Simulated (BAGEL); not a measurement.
# NaSH (SMILES [Na][SH]) at HF/6-31G(d) (density fitting with qzvpp-jkfit, spherical functions)

Aim: the vertical electron affinity of NaSH at HF/6-31G* (density fitting with qzvpp-jkfit, spherical functions), from 2 runs. 

The results are computed with BAGEL 1.2.2.

## Step 1: Starting point

NaSH: 3 atoms, total charge 0, spin state singlet. As SMILES, `[Na][SH]`. The coordinates come from a PBE0-D4/def2-TZVP relaxation.

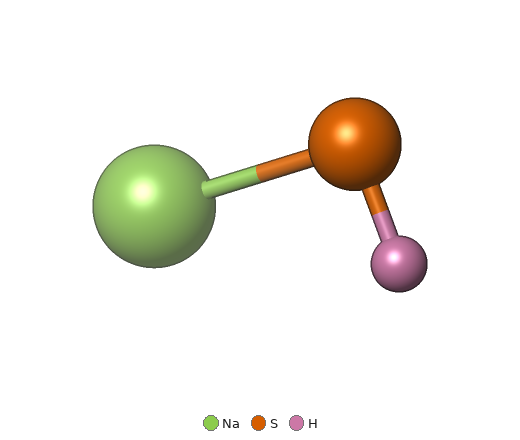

The structure, seen from a chosen angle (sodium green, sulfur orange, hydrogen pink).

## Step 2: A single-point energy at HF/6-31G(d) (density fitting with qzvpp-jkfit, spherical functions)

input.json

```json
{ "bagel": [

{
  "title": "molecule",
  "basis": "6-31gs.json",
  "df_basis": "qzvpp-jkfit",
  "angstrom": true,
  "geometry": [
    { "atom": "Na", "xyz": [       1.522800,      -0.206700,       0.802700 ] },
    { "atom": "S", "xyz": [      -0.548100,       0.679300,      -0.223400 ] },
    { "atom": "H", "xyz": [      -0.985700,      -0.537400,      -0.592500 ] }
  ]
},

{ "title": "hf" },

{ "title": "print", "file": "orbitals.molden", "orbitals": true }

]}
```

The basis set 6-31G* is read from a file made from the Basis Set Exchange's data (not shown).

On the command line:

```
$ BAGEL_NUM_THREADS=1 BAGEL input.json > input.out
```

The log of the run:

```text
* using 1 threads per process

  ===============================================================
  ===============================================================

  *** Geometry ***

  { "atom" : "Na", "xyz" : [      2.877675,     -0.390606,      1.516883 ] },
  { "atom" : "S", "xyz" : [     -1.035759,      1.283691,     -0.422165 ] },
  { "atom" : "H", "xyz" : [     -1.862703,     -1.015539,     -1.119663 ] },

  Number of auxiliary basis functions:      258

  Since a DF basis is specified, we compute 2- and 3-index integrals:
    o Being stored without compression. Storage requirement is 0.003 GB

  Number of basis functions:       38
  Number of electrons      :       28

    * METHOD: MOLECULE                             0.05

  *** RHF ***

  === Nuclear Repulsion ===
    45.9389578958

      * DIIS with orbital gradients will be used.

  === RHF iteration (6-31gs.json) ===
      0       -559.92070639          0.01347243           0.01
      1       -559.96065993          0.00433398           0.01
      2       -559.96593706          0.00096106           0.01
      3       -559.96618660          0.00016669           0.01
      4       -559.96619460          0.00003913           0.01
      5       -559.96619517          0.00001149           0.01
      6       -559.96619525          0.00000302           0.01
      7       -559.96619526          0.00000078           0.01
      8       -559.96619526          0.00000015           0.01
      9       -559.96619526          0.00000005           0.01
     10       -559.96619526          0.00000002           0.01
     11       -559.96619526          0.00000000           0.01
    * SCF iteration converged.

    * Permanent dipole moment:
           (   -2.917480,     1.520001,    -1.416087) a.u.

    * METHOD: HF                                   0.11

    * METHOD: PRINT                                0.00

  ===============================================================
```

It took 0.32 s on 1 thread of Arm Neoverse V2, shared host.

## Step 3: The doublet anion, same level

calc.json

```json
{ "bagel": [

{
  "title": "molecule",
  "basis": "6-31gs.json",
  "df_basis": "qzvpp-jkfit",
  "angstrom": true,
  "geometry": [
    { "atom": "Na", "xyz": [       1.522800,      -0.206700,       0.802700 ] },
    { "atom": "S", "xyz": [      -0.548100,       0.679300,      -0.223400 ] },
    { "atom": "H", "xyz": [      -0.985700,      -0.537400,      -0.592500 ] }
  ]
},

{ "title": "uhf", "charge": -1, "nopen": 1 },

{ "title": "print", "file": "orbitals.molden", "orbitals": true }

]}
```

The basis set 6-31G* is read from a file made from the Basis Set Exchange's data (not shown).

On the command line:

```
$ BAGEL_NUM_THREADS=1 BAGEL calc.json > calc.out
```

The log of the run:

```text
* using 1 threads per process

  ===============================================================
  ===============================================================

  *** Geometry ***

  { "atom" : "Na", "xyz" : [      2.877675,     -0.390606,      1.516883 ] },
  { "atom" : "S", "xyz" : [     -1.035759,      1.283691,     -0.422165 ] },
  { "atom" : "H", "xyz" : [     -1.862703,     -1.015539,     -1.119663 ] },

  Number of auxiliary basis functions:      258

  Since a DF basis is specified, we compute 2- and 3-index integrals:
    o Being stored without compression. Storage requirement is 0.003 GB

  Number of basis functions:       38
  Number of electrons      :       28

    * METHOD: MOLECULE                             0.05

  *** Open-shell HF ***

  === Nuclear Repulsion ===
    45.9389578958

      * DIIS with orbital gradients will be used.

  === UHF iteration (6-31gs.json) ===
      0       -559.91184978          0.02767937           0.01
      1       -559.96952422          0.00982066           0.01
      2       -559.97890245          0.00350668           0.01
      3       -559.98062081          0.00110572           0.01
      4       -559.98128145          0.00025658           0.01
      5       -559.98133591          0.00006923           0.01
      6       -559.98134037          0.00002396           0.01
      7       -559.98134095          0.00000955           0.01
      8       -559.98134111          0.00000257           0.01
      9       -559.98134114          0.00000123           0.01
     10       -559.98134114          0.00000062           0.01
     11       -559.98134114          0.00000020           0.01
     12       -559.98134114          0.00000004           0.01
     13       -559.98134114          0.00000001           0.01
     14       -559.98134114          0.00000001           0.01
    * SCF iteration converged.

    * S^2 (UHF) is 0.7504

    * Permanent dipole moment:
           (    1.409599,    -0.341220,     0.726837) a.u.

    * METHOD: UHF                                  0.24

    * METHOD: PRINT                                0.00

  ===============================================================
```

It took 0.44 s on 1 thread of Arm Neoverse V2, shared host.

## Step 4: Outcome

Level: HF/6-31G* (density fitting with qzvpp-jkfit, spherical functions).

```
                                         quantity          value
                       singlet NaSH: total energy  -559.96620 Eh
                      singlet NaSH: dipole moment         9.10 D
                        singlet NaSH: HOMO energy       -7.68 eV
                        singlet NaSH: LUMO energy       -0.32 eV
                      singlet NaSH: HOMO–LUMO gap        7.36 eV
                      doublet anion: total energy  -559.98134 Eh
                              doublet anion: ⟨S²⟩          0.750
vertical electron affinity (to the doublet anion)       0.412 eV
```

At fixed nuclei the extra electron is bound by 0.41 eV (39.8 kJ/mol). The basis has no diffuse functions, so the error can be as large as this value.
